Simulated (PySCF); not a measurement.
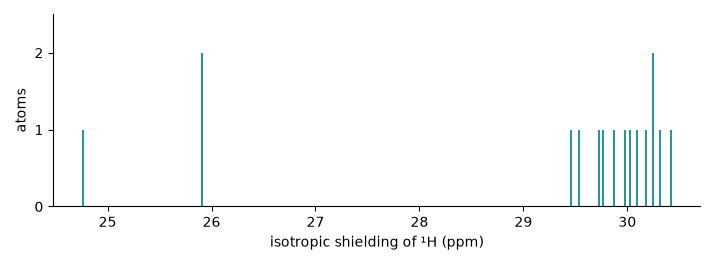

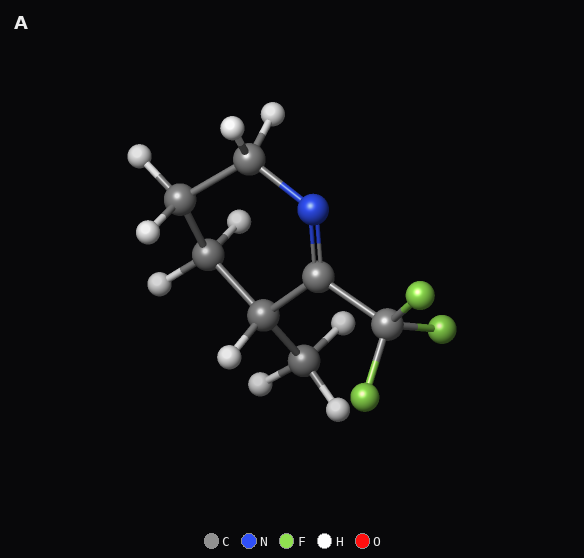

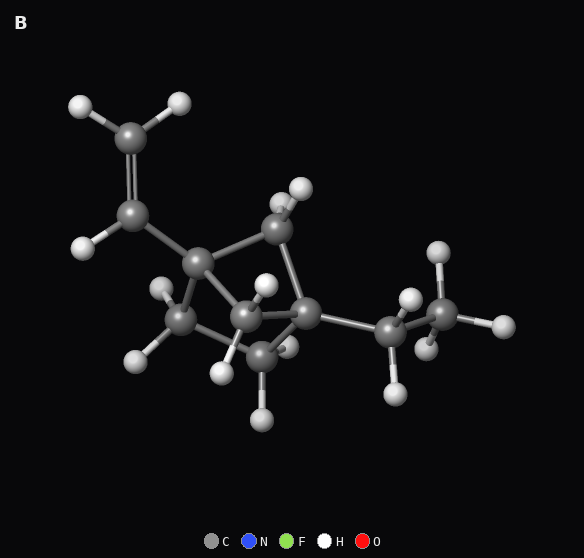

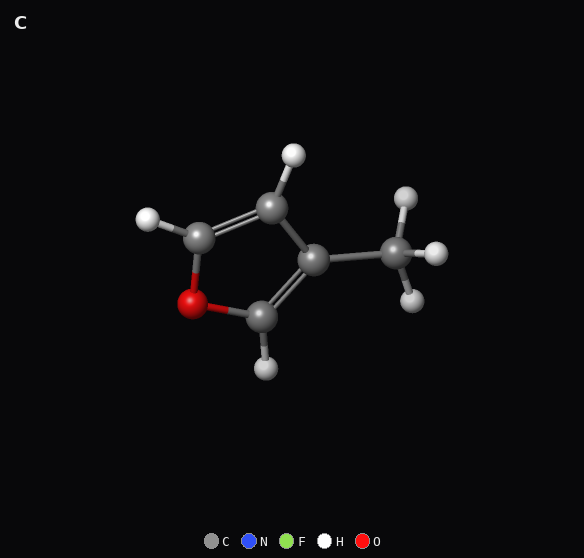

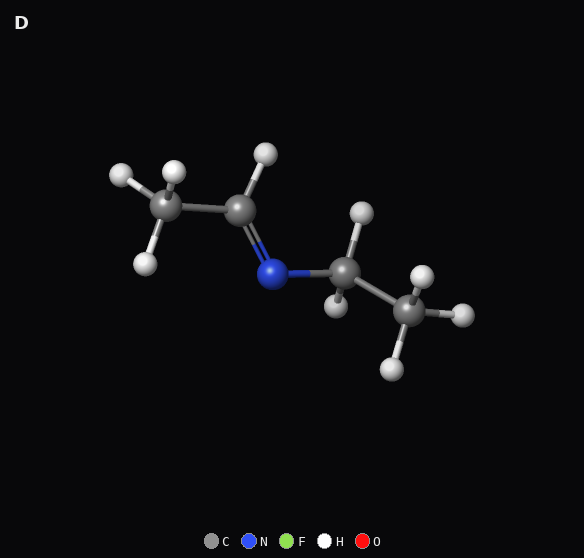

The sticks are computed shieldings of one of the molecules, for one fixed geometry (PBE0-D3(BJ)/def2-SVP) with near-equal lines merged to their mean. Low shielding means a high chemical shift. Method: GIAO PBE0/pcSseg-1 NMR shielding, non-relativistic, IEF-PCM acetone (PySCF 2.14.0).

Which molecule gives this pattern?

Answer. B, `C=C[C@]12CC[C@](CC)(C1)C2`. Its 16 H atoms give lines at 24.76, 25.91 (2 atoms), 29.46, 29.54, 29.73, 29.77, 29.87, 29.98, 30.03, 30.09, 30.18, 30.25 (2 atoms), 30.32, 30.42 ppm.

Timing: 4 timed runs behind this (PBE0/pcSseg-1 NMR shielding; inputs of 12 to 26 atoms) took 9.5 to 51 s of wall time each, on one thread of Arm Neoverse V1 or Arm Neoverse V2 (where recorded). Some hosts were shared, so the times are rough.
